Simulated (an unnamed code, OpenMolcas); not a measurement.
**C3H2F4 (2,3,3,3-tetrafluoropropene): methods side by side**

C3H2F4 has 9 atoms, charge 0, and is taken as a singlet. SMILES: `C=C(F)C(F)(F)F`. The coordinates come from a PBE0-D4/def2-TZVP relaxation.

Each level gives the vertical energy of the triplet above the singlet (eV). The values are calculated.

| level | kind | program | value (eV) | CPU time (all runs) |
| --- | --- | --- | --- | --- |
| SVWN5/def2-SVP | LDA | unnamed code | 4.79 | 13 s |
| BLYP/def2-SVP | GGA | unnamed code | 4.59 | 21 s |
| TPSS/def2-SVP | meta-GGA | OpenMolcas | 4.43 | – |
| BHLYP/def2-SVP | global hybrid | OpenMolcas | 4.33 | – |
| wB97M-V/def2-SVP | range-separated hybrid | unnamed code | 4.66 | 3.9 min |
| B2PLYP/def2-SVP | double hybrid | unnamed code | 4.60 | 37 s |
| MP2/def2-SVP | perturbation theory | unnamed code | 4.82 | 13 s |
| CCSD/def2-SVP | coupled cluster or CI | unnamed code | 4.61 | 4.7 min |

The values span 4.33 to 4.82 eV. Times are those of the runs behind each value, whatever else they computed, on shared processors of several kinds: orders of magnitude only.

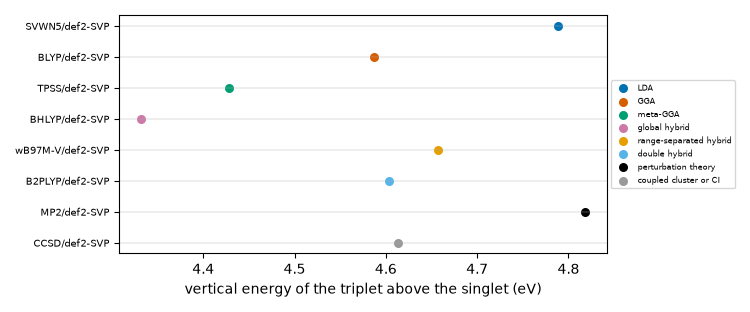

The values of the table, level by level.

Hardware used for the timed runs behind this: one thread of Arm Neoverse V2. The hosts were shared, and the unnamed code was a development build.
